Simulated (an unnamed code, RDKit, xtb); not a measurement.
# Isomers of C6H5ClO2, a sample narrowed down, part 2 of 2

A sample of isomers of C6H5ClO2 is drawn. Aim: find which of them has the lowest free energy at 298.15 K, then its properties. The sample is small against all isomers, and the most stable one of this formula need not be in it.

xtb, the unnamed code and PySCF; isolated molecules. Earlier steps stand in the parts before.

## Step 7: Are they minima? Harmonic frequencies

The lowest few in one piece go on as finalists (c892a drops out). In this search the thermal terms come from GFN2-xTB at its own nearest minimum. The first, c512b:

Input file start.xyz:

```xyz
14
c512b
C     -2.219681     0.083311     1.883093
C     -1.116511    -0.028307     0.894974
C     -0.999939     0.336820    -0.439510
C      0.311056    -0.031746    -0.847653
C      0.918192    -0.600928     0.263490
C      2.228551    -1.173036     0.522353
Cl     3.277892    -1.108539    -0.973370
O      2.635383    -1.641811     1.550495
O      0.040211    -0.594763     1.322032
H     -1.907555     0.681917     2.763807
H     -2.522975    -0.916292     2.257892
H     -3.098543     0.567735     1.420601
H     -1.776775     0.815216    -1.045538
H      0.778693     0.093123    -1.829067
```

The run is started by

```
$ xtb start.xyz --gfn 2 --ohess tight
```

Standard output, shortened:

```text
* xtb version 6.7.1
[...]
          :  # basis functions                  47          :
[...]
          :  # electrons                        48          :
[...]
          :  Hamiltonian                  GFN2-xTB          :
[...]
          :  net charge                          0          :
          :  unpaired electrons                  0          :
[...]
   *** convergence criteria satisfied after 15 iterations ***
[...]
   *** GEOMETRY OPTIMIZATION CONVERGED AFTER 8 ITERATIONS ***
[...]
   *** convergence criteria satisfied after 3 iterations ***
[...]
         ::                     SUMMARY                     ::
         :::::::::::::::::::::::::::::::::::::::::::::::::::::
         :: total energy             -28.075212196385 Eh    ::
         :: gradient norm              0.000175891627 Eh/a0 ::
         :: HOMO-LUMO gap              3.181900800003 eV    ::
         ::.................................................::
         :: SCC energy               -28.383853139520 Eh    ::
         :: -> isotropic ES            0.035618766453 Eh    ::
         :: -> anisotropic ES          0.000802480816 Eh    ::
         :: -> anisotropic XC          0.004498762285 Eh    ::
         :: -> dispersion             -0.011103231196 Eh    ::
         :: repulsion energy           0.308640943135 Eh    ::
         :: add. restraining           0.000000000000 Eh    ::
         :: total charge              -0.000000000000 e     ::
         :::::::::::::::::::::::::::::::::::::::::::::::::::::
[...]
        24        2.0000           -0.4190688             -11.4034 (HOMO)
        25                         -0.3021362              -8.2215 (LUMO)
[...]
molecular dipole:
                 x           y           z       tot (Debye)
 q only:       -2.030       0.795      -0.102
   full:       -1.943       0.797      -0.217       5.368
molecular quadrupole (traceless):
[...]
          | TOTAL ENERGY              -28.075212196398 Eh   |
          | TOTAL ENTHALPY            -27.970090988644 Eh   |
          | TOTAL FREE ENERGY         -28.014385699839 Eh   |
          | GRADIENT NORM               0.000176163851 Eh/α |
[...]
```

## Step 8: Zero-point energy and free-energy terms

As xtb prints them, at 298.15 K, with its own treatment of low modes:

| label | SMILES | spin | lowest mode (cm⁻¹) | zero-point (kcal/mol) | G − E (kcal/mol) |
| --- | --- | --- | --- | --- | --- |
| c512b | Cc1ccc(C(=O)Cl)o1 | singlet | 26 | 59.9 | 38.2 |
| c971a | Cc1ccc(Cl)oc1=O | singlet | 66 | 59.7 | 38.4 |
| c741a | Cc1ccoc1C(=O)Cl | singlet | 50i | 59.9 | 39.0 |
| c371a | Cc1coc(=O)cc1Cl | singlet | 102 | 59.9 | 39.0 |
| c616b | Cc1coc(C(=O)Cl)c1 | singlet | 59 | 60.0 | 38.3 |

c741a keeps an imaginary mode, a small one that points to a nearly free motion; the harmonic terms are rough for it.

## Step 9: Last filter: a higher level

Single points at CCSD(T)/def2-SVP + MP2/def2-TZVPP - MP2/def2-SVP on the refined geometries decide the order.

c512b, CCSD(T)/def2-SVP:

Input file input.yaml:

```yaml
crystal:
  periodic: [false, false, false]
  atoms:
    - {symbol: C, position_ang: [-2.219681, 0.083311, 1.883093]}
    - {symbol: C, position_ang: [-1.116511, -0.028307, 0.894974]}
    - {symbol: C, position_ang: [-0.999939, 0.336820, -0.439510]}
    - {symbol: C, position_ang: [0.311056, -0.031746, -0.847653]}
    - {symbol: C, position_ang: [0.918192, -0.600928, 0.263490]}
    - {symbol: C, position_ang: [2.228551, -1.173036, 0.522353]}
    - {symbol: Cl, position_ang: [3.277892, -1.108539, -0.973370]}
    - {symbol: O, position_ang: [2.635383, -1.641811, 1.550495]}
    - {symbol: O, position_ang: [0.040211, -0.594763, 1.322032]}
    - {symbol: H, position_ang: [-1.907555, 0.681917, 2.763807]}
    - {symbol: H, position_ang: [-2.522975, -0.916292, 2.257892]}
    - {symbol: H, position_ang: [-3.098543, 0.567735, 1.420601]}
    - {symbol: H, position_ang: [-1.776775, 0.815216, -1.045538]}
    - {symbol: H, position_ang: [0.778693, 0.093123, -1.829067]}
basis:
  gaussian: {orbitals: def2-SVP}
correlation: {method: ccsd_t, frozen_orbitals: {C: 1, O: 1, H: 0, Cl: 5}}
```

The run is started by

```
$ dft run input.yaml --threads 4 --pin off --max-ram 7830MiB --events-out events.jsonl --progress --plain --runs-dir runs
```

Standard output, shortened:

```text
Warning: RAYON_NUM_THREADS=4 ignored (pool sized by the plan → 4); use --threads N
Functional definition: HF
  name "HF"
[...]
1558 factors; integrals over basis functions are off by at most 1.2e-3 eV
[...]
mean field -22827.22161050 eV, -838.8849213393 hartree, gradient 2.7e-6 eV, S^2 0.000000; 0 other end points of the search recorded, 0 dependent functions left out; unrestricted orbitals would lower it
13 core orbitals not correlated: weight in the atoms' cores, before any rotation towards them, 1.000 or more for the frozen orbitals, at most 0.000 for the correlated occupied ones
reference -22827.22161050 eV, -838.8849213393 hartree; 24, 24 occupied and 118, 118 virtual orbitals, 1558 factors
second order -35.07486808 eV of doubles, -0.00000000 eV of singles
cycle   1  -34.94499518 eV  change    1.3e-1 eV  update   1.7e-1
[...]
cycle  10  -36.21798278 eV  change   -4.6e-5 eV  update   3.1e-5
perturbative correction -1.44766077 eV, -0.0532005520 hartree
Total energy: -22864.88725404 eV, -840.2691082089 hartree
```

It took 53 s on 4 threads of Arm Neoverse V1, shared host; peak memory 1.6 GiB.

## Step 10: c512b at MP2/def2-TZVPP

input.yaml, as its differences from that of step 9:

```diff
@@ -18,3 +18,6 @@
 basis:
-  gaussian: {orbitals: def2-SVP}
-correlation: {method: ccsd_t, frozen_orbitals: {C: 1, O: 1, H: 0, Cl: 5}}
+  gaussian:
+    orbitals: def2-TZVPP
+correlation:
+  method: mp2
+  frozen_orbitals: {C: 1, O: 1, H: 0, Cl: 5}
```

The run is started by

```
$ dft run input.yaml --threads 4 --pin off --max-ram 7830MiB --events-out events.jsonl --progress --plain --runs-dir runs
```

Standard output:

```text
Warning: RAYON_NUM_THREADS=4 ignored (pool sized by the plan → 4); use --threads N
[... 2 set-up lines as earlier in the session ...]
  exchange = exact_x
  correlation = 0
2227 factors; integrals over basis functions are off by at most 8.8e-4 eV
mean field evaluation 1: about -22836.8288 eV, gradient 5.0e1 eV
mean field evaluation 2: about -22837.3766 eV, gradient 5.0e1 eV
mean field evaluation 4: about -22843.1835 eV, gradient 7.6e0 eV
mean field evaluation 8: about -22843.3701 eV, gradient 7.4e-1 eV
mean field evaluation 16: about -22843.3748 eV, gradient 2.4e-6 eV
mean field -22843.37475237 eV, -839.4785383542 hartree, gradient 2.4e-6 eV, S^2 0.000000; 0 other end points of the search recorded, 0 dependent functions left out; unrestricted orbitals would lower it
13 core orbitals not correlated: weight in the atoms' cores, before any rotation towards them, 1.000 or more for the frozen orbitals, at most 0.000 for the correlated occupied ones
reference -22843.37475237 eV, -839.4785383542 hartree; 24, 24 occupied and 323, 323 virtual orbitals, 2227 factors
second order -43.70897429 eV of doubles, -0.00000000 eV of singles
Total energy: -22887.08372666 eV, -841.0848135323 hartree
```

It took 14 s on 4 threads of Arm Neoverse V1, shared host; peak memory 1.4 GiB.

## Step 11: c971a at CCSD(T)/def2-SVP

Input file input.yaml:

```yaml
crystal:
  periodic: [false, false, false]
  atoms:
    - {symbol: C, position_ang: [0.213471, -2.827517, 0.431573]}
    - {symbol: C, position_ang: [0.535680, -1.467153, 0.973423]}
    - {symbol: C, position_ang: [0.451890, -1.118451, 2.304920]}
    - {symbol: C, position_ang: [0.769699, 0.192501, 2.774944]}
    - {symbol: C, position_ang: [1.168661, 1.109741, 1.837102]}
    - {symbol: C, position_ang: [0.961935, -0.476654, -0.007153]}
    - {symbol: Cl, position_ang: [1.591419, 2.740029, 2.224202]}
    - {symbol: O, position_ang: [1.267726, 0.830788, 0.541464]}
    - {symbol: O, position_ang: [1.090612, -0.605727, -1.201031]}
    - {symbol: H, position_ang: [-0.099485, -3.519332, 1.236081]}
    - {symbol: H, position_ang: [1.090279, -3.260208, -0.093811]}
    - {symbol: H, position_ang: [-0.595400, -2.768040, -0.326222]}
    - {symbol: H, position_ang: [0.128326, -1.876213, 3.036324]}
    - {symbol: H, position_ang: [0.703703, 0.470947, 3.832702]}
basis:
  gaussian: {orbitals: def2-SVP}
correlation: {method: ccsd_t, frozen_orbitals: {C: 1, O: 1, H: 0, Cl: 5}}
```

The run is started by

```
$ dft run input.yaml --threads 4 --pin off --max-ram 7830MiB --events-out events.jsonl --progress --plain --runs-dir runs
```

Standard output, shortened:

```text
Warning: RAYON_NUM_THREADS=4 ignored (pool sized by the plan → 4); use --threads N
[... 2 set-up lines as earlier in the session ...]
[...]
1556 factors; integrals over basis functions are off by at most 1.5e-3 eV
[...]
mean field -22827.21449674 eV, -838.8846599136 hartree, gradient 4.9e-6 eV, S^2 0.000000; 0 other end points of the search recorded, 0 dependent functions left out; unrestricted orbitals would lower it
13 core orbitals not correlated: weight in the atoms' cores, before any rotation towards them, 1.000 or more for the frozen orbitals, at most 0.000 for the correlated occupied ones
reference -22827.21449674 eV, -838.8846599136 hartree; 24, 24 occupied and 118, 118 virtual orbitals, 1556 factors
second order -34.93619155 eV of doubles, -0.00000000 eV of singles
cycle   1  -34.88647769 eV  change    5.0e-2 eV  update   1.6e-1
[...]
cycle  11  -36.14641757 eV  change    4.8e-5 eV  update   2.2e-5
perturbative correction -1.44901610 eV, -0.0532503594 hartree
Total energy: -22864.80993041 eV, -840.2662666177 hartree
```

It took 56 s on 4 threads of Arm Neoverse V1, shared host; peak memory 1.6 GiB.

For c512b, c971a, c741a, c371a, c616b the log finds that unrestricted Hartree-Fock orbitals lie lower, a sign to watch the closed-shell reference there.

## Step 12: Putting it together

Energies in kcal/mol from c512b; G adds the thermal terms to the CCSD(T)/def2-SVP + MP2/def2-TZVPP - MP2/def2-SVP energy. The columns left of the relaxed level are at the tight-binding geometries.

| label | SMILES | spin | GFN2-xTB | HF/STO-3G | r2SCAN-D4/def2-SVP | PBE-D3(BJ)/def2-SVP | HF/def2-SVP | MP2/def2-SVP | CCSD(T)/def2-SVP + MP2/def2-TZVPP - MP2/def2-SVP | G | share at equilibrium | T1 |
| --- | --- | --- | --- | --- | --- | --- | --- | --- | --- | --- | --- | --- |
| c512b | Cc1ccc(C(=O)Cl)o1 | singlet | 0.0 | 0.0 | 0.0 | 0.0 | 0.0 | 0.0 | 0.0 | 0.0 | 88.1 % | 0.016 |
| c971a | Cc1ccc(Cl)oc1=O | singlet | 1.9 | 11.7 | 1.6 | 1.8 | 0.2 | 3.4 | 1.2 | 1.4 | 7.6 % | 0.016 |
| c371a | Cc1coc(=O)cc1Cl | singlet | 0.3 | 11.8 | 2.6 | 2.6 | 0.0 | 3.8 | 1.1 | 1.9 | 3.5 % | 0.016 |
| c741a | Cc1ccoc1C(=O)Cl | singlet | -0.2 | 2.6 | 2.0 | 2.0 | 2.9 | 1.9 | 2.4 | 3.2 | 0.4 % | 0.016 |
| c616b | Cc1coc(C(=O)Cl)c1 | singlet | 1.7 | 2.8 | 3.7 | 3.2 | 3.8 | 2.5 | 3.1 | 3.3 | 0.4 % | 0.015 |

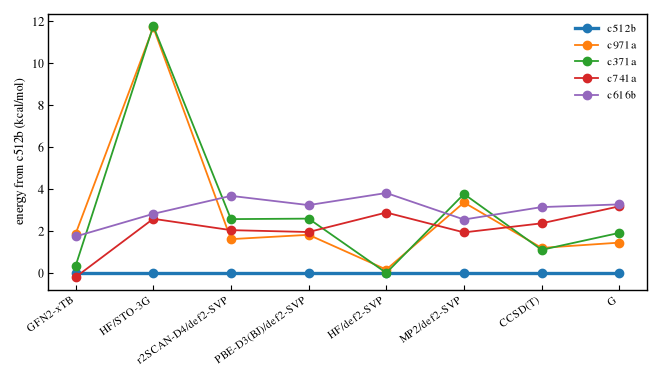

The finalists at each level, measured from c512b.

Lowest found: c512b, `Cc1ccc(C(=O)Cl)o1`, a singlet. Bond lengths: C1–C2 1.485 Å, C2–C3 1.388 Å, C3–C4 1.422 Å, C4–C5 1.388 Å, C5–C6 1.453 Å, C6–Cl7 1.828 Å, C6–O8 1.201 Å, C2–O9 1.357 Å, C5–O9 1.375 Å, C1–H10 1.110 Å, C1–H11 1.110 Å, C1–H12 1.105 Å, C3–H13 1.095 Å, C4–H14 1.094 Å. Some angles: C1–C2–C3 133.0°, C1–C2–O9 117.1°, C3–C2–O9 109.9°, C2–C3–C4 106.6°, C3–C4–C5 106.2°, C4–C5–C6 134.3°, C4–C5–O9 109.6°, C6–C5–O9 116.1°, C5–C6–Cl7 111.0°, C5–C6–O8 127.7°.

```xyz
14

C    -2.2197    0.0833    1.8831
C    -1.1165   -0.0283    0.8950
C    -0.9999    0.3368   -0.4395
C     0.3111   -0.0317   -0.8477
C     0.9182   -0.6009    0.2635
C     2.2286   -1.1730    0.5224
Cl    3.2779   -1.1085   -0.9734
O     2.6354   -1.6418    1.5505
O     0.0402   -0.5948    1.3220
H    -1.9076    0.6819    2.7638
H    -2.5230   -0.9163    2.2579
H    -3.0985    0.5677    1.4206
H    -1.7768    0.8152   -1.0455
H     0.7787    0.0931   -1.8291
```

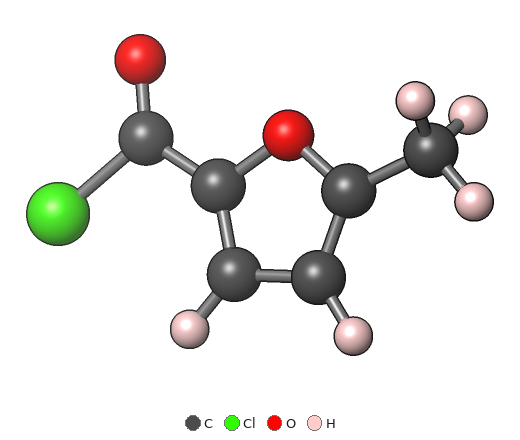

The lowest structure found, seen from a chosen angle (carbon dark grey, chlorine green, oxygen red, hydrogen pink).

## Step 13: Results

The summary covers parts 1 to 2.

| quantity | value |
| --- | --- |
| lowest structure found | Cc1ccc(C(=O)Cl)o1, singlet |
| next finalist | Cc1ccc(Cl)oc1=O, singlet, 1.4 kcal/mol higher in G |
| share at equilibrium, among the finalists | 88.1 % |
| funnel | 23 starts, 22 minima at GFN2-xTB, 14 screening runs, 6 relaxed, 5 ranked |

The lowest structure found is `Cc1ccc(C(=O)Cl)o1`. Its margin of 1.4 kcal/mol is inside the likely error of CCSD(T)/def2-SVP + MP2/def2-TZVPP - MP2/def2-SVP with harmonic terms (about 1.5 kcal/mol), so the order of the first two is not settled. GFN2-xTB, HF/STO-3G, r2SCAN-D4/def2-SVP, PBE-D3(BJ)/def2-SVP, HF/def2-SVP and MP2/def2-SVP already put its bonding pattern lowest among the structures in one piece. Lowest found is not proven lowest: the search is finite, and each finalist counts with one conformer. Only 14 drawn patterns were tried, so whole families of isomers are missing, and the result ranks this sample alone. The lowest isomer need not be the one that is made and kept in a bottle, which depends on barriers.
